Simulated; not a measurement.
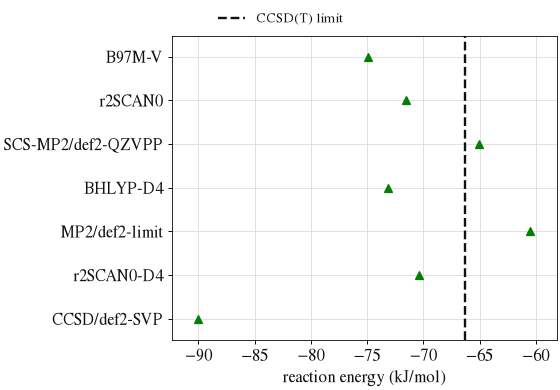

Electronic reaction energy of C₂H₅Br (CCBr) + H₂ ([H][H]) → C₂H₆ (CC) + HBr (Br) (SMILES in brackets) at several levels (functionals in def2-TZVPP unless a basis is named), isolated molecules at PBE0-D4 triple-zeta geometries, minima by their frequencies, no zero-point or thermal terms. The line is frozen-core CCSD(T) at the basis limit (MP2 extrapolated from triple and quadruple zeta, plus CCSD(T) less MP2 in a smaller set). No dispersion term is added to r2SCAN0. The distance of SCS-MP2/def2-QZVPP and CCSD/def2-SVP to the limit includes basis error.

What range do the values span, the line included?

Answer. From −90.0 kJ/mol (CCSD/def2-SVP) to −60.5 kJ/mol (MP2/def2-limit).

Give the values.

Answer.
```
             level  kJ/mol  less CCSD(T) limit
            B97M-V   −75.0                −8.7
           r2SCAN0   −71.5                −5.3
SCS-MP2/def2-QZVPP   −65.1                 1.2
          BHLYP-D4   −73.1                −6.9
    MP2/def2-limit   −60.5                 5.8
        r2SCAN0-D4   −70.4                −4.1
     CCSD/def2-SVP   −90.0               −23.8
     CCSD(T) limit   −66.3                 0.0
```

Caveats: no scalar relativity up to krypton; outer-core shells are correlated without core-valence functions, which makes the correlated values less sure.
